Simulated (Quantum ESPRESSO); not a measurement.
# Band gap under strain: tetragonal PbO monolayer

Runs of a tetragonal PbO monolayer, by PBE in Quantum ESPRESSO; each point is a run of its own. Spin–orbit coupling is left out, which changes the bands of Pb strongly.

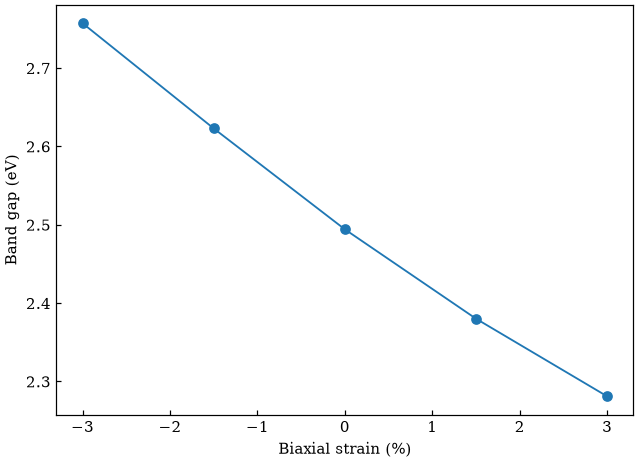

The gap is 2.49 eV in the starting cell, from which the strain counts, 2.76 eV at −3 % and 2.28 eV at +3 %. The gaps are taken between the mesh's k-points, so a finer mesh can make them a little smaller.

| Biaxial strain (%) | Band gap (eV) |
| --- | --- |
| −3 | 2.76 |
| −1.5 | 2.62 |
| 0 | 2.49 |
| 1.5 | 2.38 |
| 3 | 2.28 |

Values given without a source come from calculations.

Cost of the run (Quantum ESPRESSO, whole script of 5 runs, PBE, PbO, k-mesh 10×10×1, cutoff 40 Ry): 9.4 min of wall time on 2 MPI ranks of Intel Xeon Platinum 8488C (Sapphire Rapids), shared host.

[This study's Quantum ESPRESSO runs used version 7.5.]
